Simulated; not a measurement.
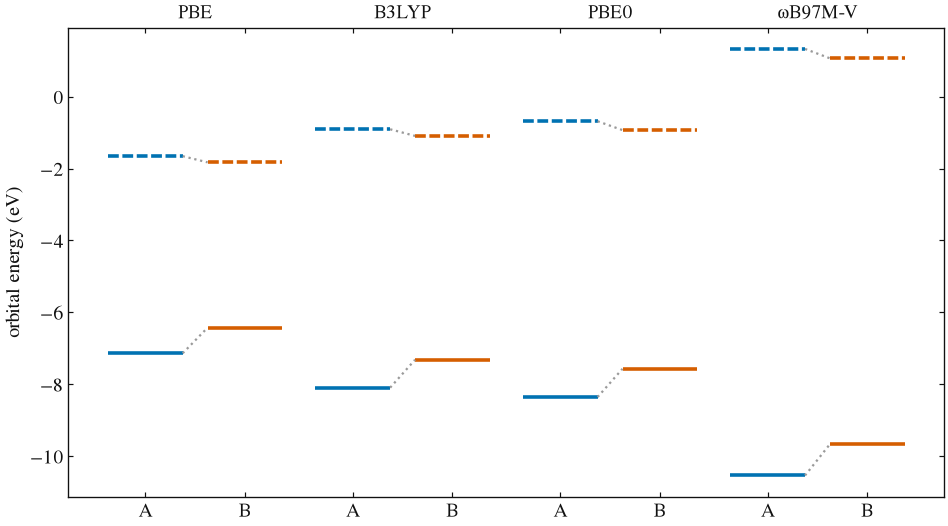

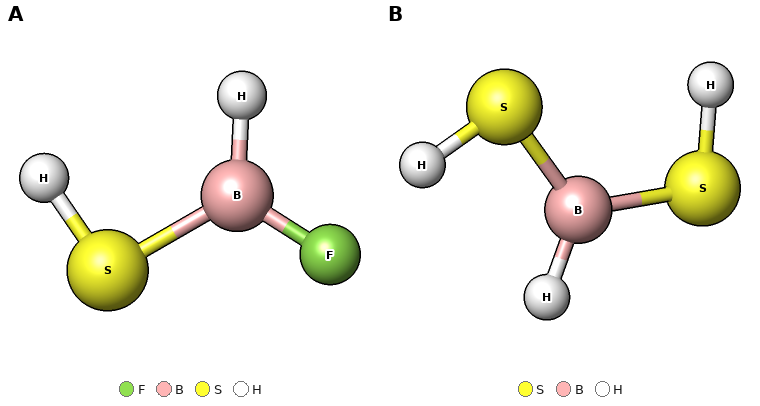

One change: A, BH₂SF (SMILES FBS), becomes B, BH₃S₂ (SMILES SBS). F on B is replaced by SH. HOMO (solid) and LUMO (dashed) computed in def2-TZVPP at PBE0-D4/def2-TZVP geometries, both minima by their frequencies, gas phase. Empty levels above zero depend strongly on the basis.

What does the change do to HOMO and LUMO?

PBE: the HOMO rises by 0.71 eV, the LUMO falls by 0.17 eV, and the separation goes from 5.48 to 4.60 eV. B3LYP: the HOMO rises by 0.78 eV, the LUMO falls by 0.18 eV, and the separation goes from 7.19 to 6.23 eV. PBE0: the HOMO rises by 0.79 eV, the LUMO falls by 0.25 eV, and the separation goes from 7.67 to 6.64 eV. ωB97M-V: the HOMO rises by 0.87 eV, the LUMO falls by 0.26 eV, and the separation goes from 11.86 to 10.73 eV.

Do the functionals agree on the effect?

They agree on the direction for both levels; the HOMO shift lies between 0.71 and 0.87 eV and the LUMO shift between −0.26 and −0.17 eV, while the separations themselves differ by up to 6.4 eV between functionals.
